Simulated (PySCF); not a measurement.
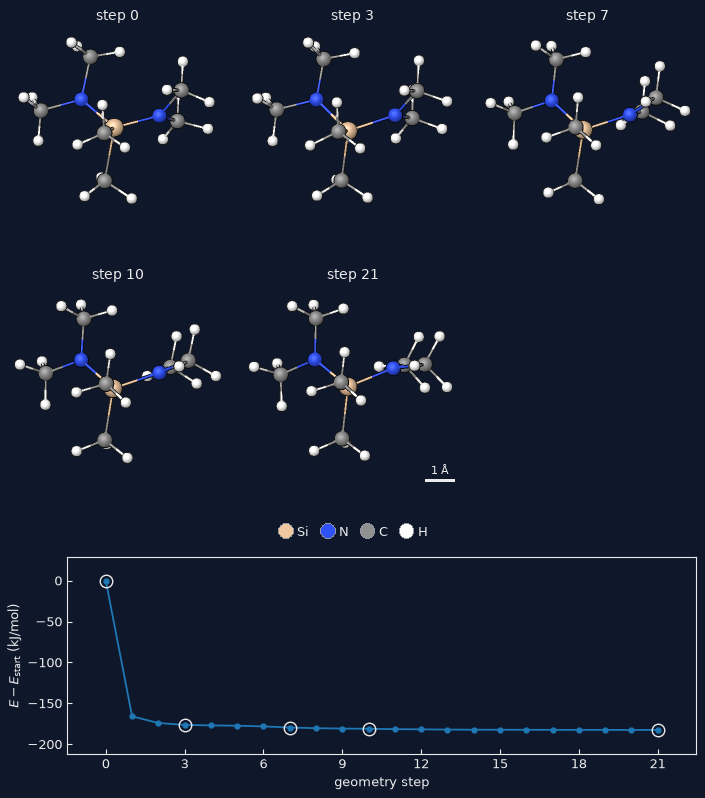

Frames of a relaxation of C₆H₁₈N₂Si, marked on the history of the run. The picture is a ball-and-stick view, seen at a tilt.

The start comes from GFN2-xTB. Its atoms were then displaced at random by about 0.03 Å.

The calculation used PySCF, PBE0-D3(BJ)/def2-SVP geometry optimisation, gas phase. 

Question: What happens along the run?

Answer: The energy falls by 182.5 kJ/mol in 21 geometry steps. An H atom moves most after the best rigid fit: 1.29 Å. Largest moves by element: H 1.29 Å, C 0.61 Å, N 0.24 Å, Si 0.07 Å. Some distances before and after: C–Si 2.051 → 1.880 Å, C–H 0.988 → 1.101 Å, N–Si 1.643 → 1.744 Å, C–H 1.018 → 1.101 Å. Among the angles between lasting bonds that change: H–C–H 116.4° → 107.3°, H–C–H 116.4° → 108.1°, N–C–H 104.8° → 112.8°. Among other motions, groups turn about N–Si by about 25°. From step 0 to 3: the Si atom moves most (0.13 Å), energy −176.3 kJ/mol. From step 3 to 7: an H atom moves most (0.59 Å), energy −3.31 kJ/mol. From step 7 to 10: an H atom moves most (0.31 Å), energy −1.48 kJ/mol. From step 10 to 21: H atoms move most (0.41 Å), energy −1.42 kJ/mol.

```
step  E − E(0), kJ/mol
   0              0.00
   1           -165.82
   2           -174.02
   3           -176.28
   4           -176.96
   5           -177.33
   6           -178.15
   7           -179.58
   8           -180.32
   9           -180.82
  10           -181.07
  11           -181.50
  12           -181.76
  13           -182.06
  14           -182.18
  15           -182.26
  16           -182.32
  17           -182.36
  18           -182.41
  19           -182.43
  20           -182.47
  21           -182.49
```

Run time: the PBE0-D3(BJ)/def2-SVP geometry optimisation behind this (27 atoms in its input) needed 9.9 min (wall time) on one thread of Intel Xeon Platinum 8488C, with a peak memory of 1.1 GiB. The host was shared, so the time is rough.
